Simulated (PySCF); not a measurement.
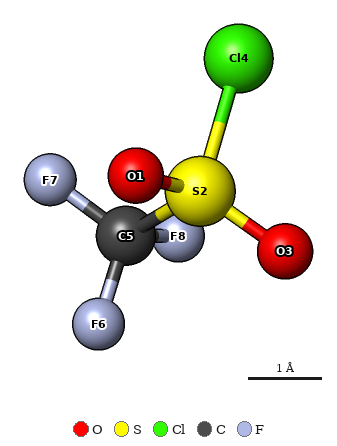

*The structure as given in the input (ball-and-stick view, seen at a tilt; atoms are numbered from 1 in the order of the input).*

Bond lengths as drawn: Cl–S 2.07 Å, C–F 1.31 Å, C–S 1.87 Å and O–S 1.44 Å.

## NMR shielding calculation, with input and output: CClF3O2S

CClF3O2S, SMILES O=S(=O)(Cl)C(F)(F)F, computed with GIAO wB97X-D/pcSseg-1 NMR shielding, non-relativistic, IEF-PCM chloroform (PySCF 2.14.0).

The geometry comes from this level: PBE0-D3(BJ)/def2-SVP. It belongs to a series of runs on one base structure; here: solvent chloroform. Figures and captions count atoms from 1; the log counts them from 0 in places.

## Input
```
{"job": {"kind": "nmr", "xc": "wB97X-D", "basis": "pcSseg-1", "solvent": "chloroform", "pop": false}, "charge": 0, "multiplicity": 1}
O      1.325806    -0.177955     1.467253
S      0.953379    -0.116462     0.076932
O      1.411101    -1.053597    -0.916644
Cl     1.301528     1.802009    -0.611273
C     -0.919111    -0.093552    -0.007385
F     -1.327327    -1.294242     0.340337
F     -1.383060     0.804167     0.828604
F     -1.303115     0.180207    -1.231825
```

The first line tells a small driver script what to run in PySCF; the rest is the geometry in Å.

Machine: 1 CPU thread, shared host.

Command:
```bash
OMP_NUM_THREADS=1 python <driver script> task.json out
```

## Output
```
coarse grid: 9768 points
cycle   1  E = -1345.6038690154  dE =  2.302e+00  |g| = 1.576e+00  |ddm| = 2.963e+00
cycle   2  E = -1345.0683502864  dE =  5.355e-01  |g| = 2.453e+00  |ddm| = 2.441e+00
cycle   3  E = -1346.0717878236  dE = -1.003e+00  |g| = 1.231e-01  |ddm| = 1.473e+00
cycle   4  E = -1346.0734508810  dE = -1.663e-03  |g| = 8.823e-02  |ddm| = 1.397e-01
cycle   5  E = -1346.0747207482  dE = -1.270e-03  |g| = 1.042e-02  |ddm| = 5.560e-02
cycle   6  E = -1346.0747427425  dE = -2.199e-05  |g| = 3.917e-03  |ddm| = 1.296e-02
cycle   7  E = -1346.0747461078  dE = -3.365e-06  |g| = 9.059e-04  |ddm| = 4.349e-03
final grid: 91928 points
cycle   8  E = -1346.1648024485  dE = -1.129e-04  |g| = 8.126e-03  |ddm| = 2.919e-02
cycle   9  E = -1346.1648048457  dE = -2.397e-06  |g| = 7.534e-03  |ddm| = 1.014e-02
cycle  10  E = -1346.1648129178  dE = -8.072e-06  |g| = 8.454e-04  |ddm| = 4.454e-03
cycle  11  E = -1346.1648130287  dE = -1.109e-07  |g| = 3.685e-04  |ddm| = 7.104e-04
cycle  12  E = -1346.1648130512  dE = -2.245e-08  |g| = 1.264e-04  |ddm| = 2.877e-04
cycle  13  E = -1346.1648130541  dE = -2.968e-09  |g| = 4.474e-05  |ddm| = 1.134e-04
cycle  14  E = -1346.1648130546  dE = -4.604e-10  |g| = 1.272e-05  |ddm| = 4.724e-05
```

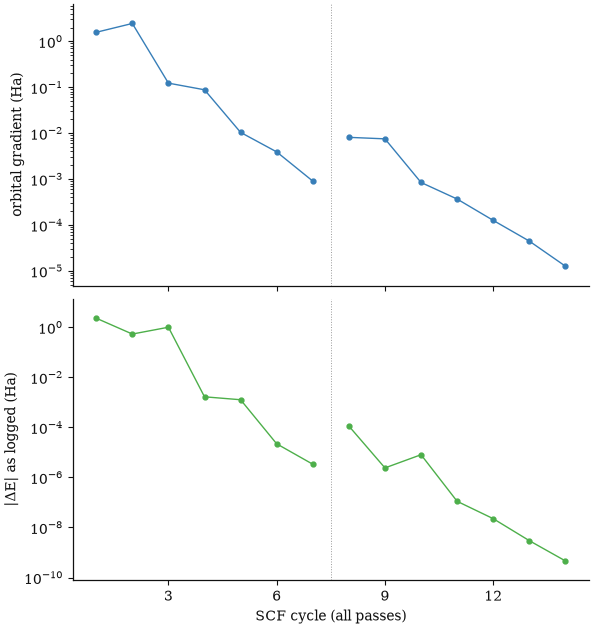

*Convergence of the self-consistent field: orbital gradient and size of the energy change against the SCF cycle. The dotted line marks the change from a coarse to the final integration grid.*

The first 7 cycles use a coarse grid, the final grid takes over at cycle 8, and the field converges after 14 cycles in all.

```
converged SCF energy = -1346.1648130546

GIAO shielding tensors (ppm)
atom      isotropic    diamagn.    paramagn.     s11        s22        s33       span
  0 O       33.750     397.333    -363.583    -77.611     56.202    122.658    200.269
  1 S      146.805    1049.390    -902.584    -38.796     88.584    390.628    429.423
  2 O       35.345     397.334    -361.989    -76.841     61.203    121.674    198.515
  3 Cl     282.980    1145.800    -862.820   -168.704     -9.005   1026.650   1195.354
  4 C       58.464     245.742    -187.278     48.743     61.682     64.968     16.225
  5 F      266.097     471.551    -205.454    213.046    241.092    344.152    131.106
  6 F      264.149     471.787    -207.638    215.353    231.404    345.690    130.336
  7 F      263.345     471.773    -208.428    214.662    229.985    345.390    130.728
```

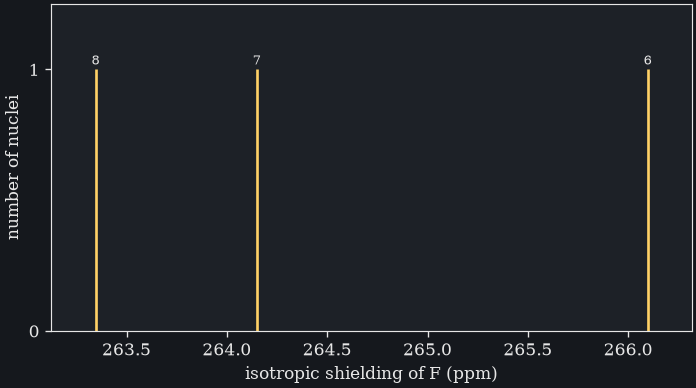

*Isotropic shieldings of the fluorine nuclei in this fixed geometry, labelled by atom number; shielding grows to the right, so chemical shift grows to the left.*

The least shielded is F8 (263.3 ppm), the most shielded F6 (266.1 ppm).

## Summary

```json
{"quantity": "outcome", "value": "converged"}
{"quantity": "total energy", "value": "−1346.164813 hartree"}
{"quantity": "HOMO", "value": "−11.78 eV"}
{"quantity": "LUMO", "value": "−0.74 eV"}
{"quantity": "dipole moment", "value": "2.08 D"}
{"quantity": "isotropic shielding, O", "value": "33.7 to 35.3 ppm"}
{"quantity": "isotropic shielding, S", "value": "146.8 ppm"}
{"quantity": "isotropic shielding, Cl", "value": "283.0 ppm"}
{"quantity": "isotropic shielding, C", "value": "58.5 ppm"}
{"quantity": "isotropic shielding, F", "value": "263.3 to 266.1 ppm"}
{"quantity": "wall time", "value": "14 s"}
{"quantity": "peak memory", "value": "0.99 GiB"}
```

Hardware used: one thread of AMD EPYC 9R14. The machine was shared with other jobs.
